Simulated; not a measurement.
**C3H6S2 (1,3-dithiolane) at HF/STO-3G**

What is the electronic atomisation energy of C3H6S2 (1,3-dithiolane) at HF/STO-3G? 

The calculation is run with an electronic-structure code.

36 further runs of the same task are left out: 36 set aside as unsound or not needed. Runs told in other sessions of the task aren't counted.

**1. The structure to begin with**

The species is C3H6S2 (11 atoms), meant as a singlet with charge 0. As SMILES, `C1CSCS1`. Geometry: relaxed at PBE0-D4/def2-TZVP. This is one conformer, not always the lowest.

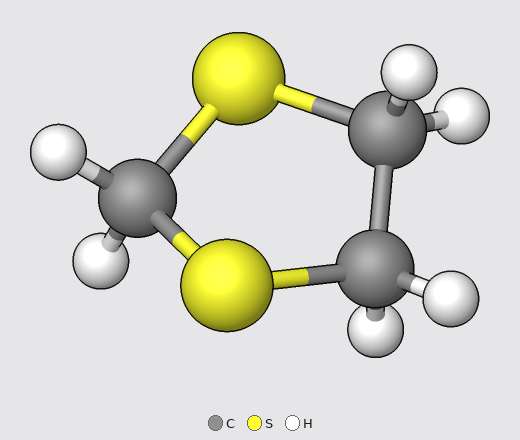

The structure, seen from a chosen angle (carbon grey, sulfur yellow, hydrogen white).

**2. A single-point energy at HF/STO-3G**

Contents of molecule.yaml:

```yaml
crystal:
  periodic: [false, false, false]
  atoms:
    - {symbol: C, position_ang: [-0.884140, 0.667400, 0.338740]}
    - {symbol: C, position_ang: [-0.052770, -0.244590, 1.214210]}
    - {symbol: S, position_ang: [0.856960, -1.389600, 0.143020]}
    - {symbol: C, position_ang: [0.834790, -0.363800, -1.362210]}
    - {symbol: S, position_ang: [0.194950, 1.270030, -0.970780]}
    - {symbol: H, position_ang: [-1.248450, 1.536470, 0.891130]}
    - {symbol: H, position_ang: [-1.738290, 0.135820, -0.086800]}
    - {symbol: H, position_ang: [-0.681680, -0.845980, 1.875110]}
    - {symbol: H, position_ang: [0.648260, 0.334130, 1.817040]}
    - {symbol: H, position_ang: [1.849710, -0.244340, -1.742040]}
    - {symbol: H, position_ang: [0.220690, -0.855530, -2.117420]}
basis:
  gaussian:
    orbitals: STO-3G
hamiltonian:
  xc: hf
accuracy: high
output:
  orbitals: {seedname: orbitals}
```

Run with:

```sh
$ dft run molecule.yaml --threads 1 --pin off --max-ram 3480MiB --events-out events.jsonl --progress --plain --runs-dir runs
```

Output:

```text
Warning: RAYON_NUM_THREADS=1 ignored (pool sized by the plan → 1); use --threads N
Functional definition: HF
  name "HF"
  exchange = exact_x
  correlation = 0
857 factors; integrals over basis functions are off by at most 2.2e-8 eV
mean field evaluation 1: about -24544.4422 eV, gradient 2.4e1 eV
mean field evaluation 2: about -24544.7282 eV, gradient 2.4e1 eV
mean field evaluation 4: about -24547.1378 eV, gradient 1.5e0 eV
mean field evaluation 8: about -24547.1471 eV, gradient 1.3e-5 eV
mean field -24547.14711634 eV, -902.0910178717 hartree, gradient 9.1e-9 eV, S^2 0.000000; 0 other end points of the search recorded, 0 dependent functions left out
reference -24547.14711634 eV, -902.0910178717 hartree; 28, 28 occupied and 11, 11 virtual orbitals, 857 factors
Total energy: -24547.14711634 eV, -902.0910178717 hartree
```

Wall time 0.63 s (1 thread of Arm Neoverse V1, shared host).

**3. The C atom, same level**

Contents of input.yaml:

```yaml
crystal:
  periodic: [false, false, false]
  atoms:
    - {symbol: C, position_ang: [0.000000, 0.000000, 0.000000]}
basis:
  gaussian: {orbitals: STO-3G}
magnetization: {spin_polarized: true, initial_magnetization: 2}
hamiltonian: {xc: hf}
accuracy: high
```

Run with:

```sh
$ dft run input.yaml --threads 1 --pin off --max-ram 3480MiB --events-out events.jsonl --progress --plain --runs-dir runs
```

Output:

```text
Warning: RAYON_NUM_THREADS=1 ignored (pool sized by the plan → 1); use --threads N
[... 4 set-up lines as earlier in the session ...]
15 factors; integrals over basis functions are off by at most 9.8e-10 eV
mean field evaluation 1: about -1012.2198 eV, gradient 0.0e0 eV
mean field evaluation 2: about -1012.2198 eV, gradient 0.0e0 eV
mean field -1012.21982732 eV, -37.1983925466 hartree, gradient 0.0e0 eV, S^2 2.000000; 2 other end points of the search recorded, 0 dependent functions left out
reference -1012.21982732 eV, -37.1983925466 hartree; 4, 2 occupied and 1, 3 virtual orbitals, 15 factors
Total energy: -1012.21982732 eV, -37.1983925466 hartree
```

It took 0.06 s on 1 thread of Arm Neoverse V1, shared host.

**4. The H atom, same level**

Contents of run.yaml:

```yaml
crystal:
  periodic: [false, false, false]
  atoms:
    - symbol: H
      position_ang: [0.000000, 0.000000, 0.000000]
basis:
  gaussian:
    orbitals: STO-3G
accuracy: high
hamiltonian:
  xc: hf
magnetization:
  spin_polarized: true
  initial_magnetization: 1
```

Run the same way, it converges to -0.46658 Eh (log not shown).

**5. The S atom**

Contents of run.yaml:

```yaml
crystal:
  periodic: [false, false, false]
  atoms:
    - symbol: S
      position_ang: [0.000000, 0.000000, 0.000000]
basis:
  gaussian:
    orbitals: STO-3G
magnetization:
  spin_polarized: true
  initial_magnetization: 2
hamiltonian:
  xc: hf
accuracy: high
```

Run the same way, it converges to -393.13022 Eh (log not shown).

**6. Outcome**

Level: HF/STO-3G.

| quantity | value |
| --- | --- |
| molecule: total energy | -902.09102 Eh |
| molecule: HOMO energy | -6.69 eV |
| molecule: LUMO energy | 10.60 eV |
| molecule: HOMO–LUMO gap | 17.29 eV |
| C atom: total energy | -37.19839 Eh |
| C atom: ⟨S²⟩ | 2.000 |
| H atom: total energy | -0.46658 Eh |
| H atom: ⟨S²⟩ | 0.750 |
| S atom: total energy | -393.13022 Eh |
| S atom: ⟨S²⟩ | 2.000 |
| electronic atomisation energy | 39.073 eV |

In words: Taking the molecule apart into free atoms costs 39.07 eV (3770 kJ/mol), before zero-point energy and without spin-orbit coupling. Hartree–Fock lacks the correlation of the bonding pairs, which as a rule makes this value much too low; in minimal bases other errors can mask that. In a minimal basis such a difference can be off by several eV, whatever the method.
